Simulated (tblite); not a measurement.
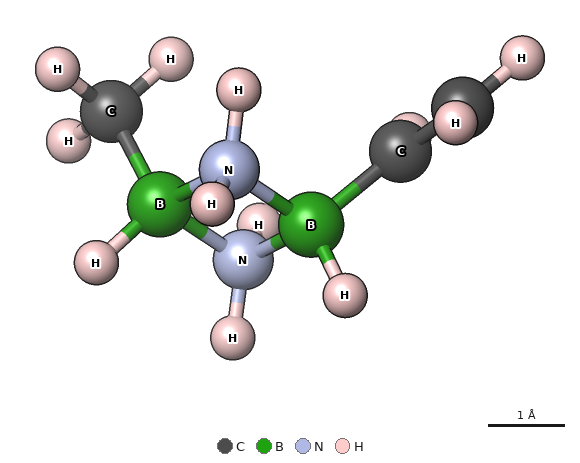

This is the input geometry for a relaxation of C$_{3}$H$_{12}$B$_{2}$N$_{2}$. The picture is a ball-and-stick view, seen at a tilt.

Computed with tblite 0.8.0, GFN2-xTB geometry optimisation, gas phase.

```xyz
19

C    -2.8068   -0.4147   -0.2237
C    -1.6077   -0.3816   -0.7899
B    -0.5624    0.7818   -0.4539
N    -0.0668    0.7398    0.9894
B     1.3067    0.5347    0.3352
C     1.9737   -0.8804    0.7084
N     0.8007    0.5712   -1.1308
H    -3.1264    0.3661    0.4757
H    -3.4987   -1.2196   -0.4591
H    -1.3264   -1.1744   -1.4684
H    -1.0303    1.8568   -0.7304
H    -0.4036   -0.1012    1.5414
H    -0.1525    1.6551    1.4947
H     2.0505    1.4490    0.5557
H     1.2757   -1.7042    0.4911
H     2.2245   -0.8897    1.8047
H     2.9106   -1.0160    0.1266
H     0.8993   -0.3469   -1.6334
H     1.1301    1.4158   -1.6407
```

What does the optimiser find from here?

The energy falls by 0.527 eV in 118 geometry steps. The atom that moves furthest after the best rigid fit is H10 (1.04 Å). Largest moves by element: H 1.04 Å, C 0.33 Å, B 0.20 Å, N 0.12 Å. Some distances before and after: B3–N4 1.527 → 1.582 Å, B3–N7 1.536 → 1.591 Å, N4–H12 1.061 → 1.013 Å, B5–N7 1.551 → 1.592 Å. Among the angles between lasting bonds that change: H18–N7–H19 116.4° → 108.1°, H12–N4–H13 114.5° → 108.2°, C1–C2–B3 121.3° → 127.1°. Among other motions, torsion angles change about C2–B3 by about 45°. The run took 1.1 s on 1 thread of Arm Neoverse N1, on a shared host.

Step by step:

```tsv
step	E − E(0), eV
0	0.0000
1	-0.2674
2	-0.3438
3	-0.4121
4	-0.4348
5	-0.4536
6	-0.4649
7	-0.4731
8	-0.4787
9	-0.4817
10	-0.4838
16	-0.4909
21	-0.4931
27	-0.4945
33	-0.4955
38	-0.4960
44	-0.4967
50	-0.4987
55	-0.5015
61	-0.5069
67	-0.5149
73	-0.5224
78	-0.5246
84	-0.5251
90	-0.5254
95	-0.5257
101	-0.5260
107	-0.5263
112	-0.5265
118	-0.5266
```

Final geometry:

```xyz
19

C    -2.6345   -0.6538   -0.1087
C    -1.7509   -0.1182   -0.9364
B    -0.6126    0.9381   -0.5752
N    -0.0970    0.8292    0.9167
B     1.3625    0.5544    0.3514
C     1.9434   -0.8691    0.8424
N     0.8074    0.4930   -1.1390
H    -2.6598   -0.4061    0.9429
H    -3.3929   -1.3546   -0.4261
H    -1.8200   -0.4144   -1.9808
H    -0.8679    2.0593   -0.8779
H    -0.4894    0.0378    1.4120
H    -0.2121    1.6518    1.4929
H     2.0768    1.4894    0.5111
H     1.2468   -1.6869    0.6563
H     2.1592   -0.8691    1.9094
H     2.8750   -1.1209    0.3390
H     0.8154   -0.4391   -1.5348
H     1.2407    1.1207   -1.8028
```

The end point in the same view:

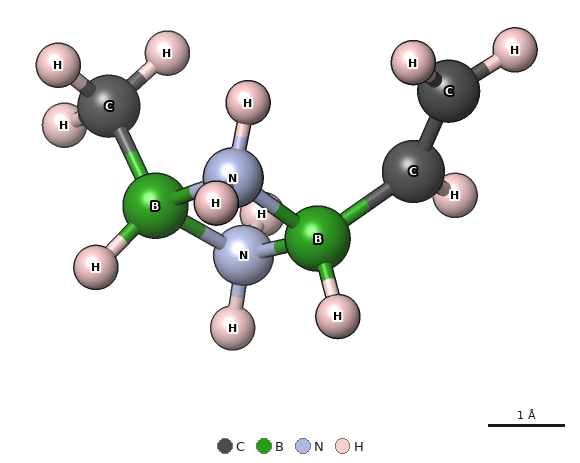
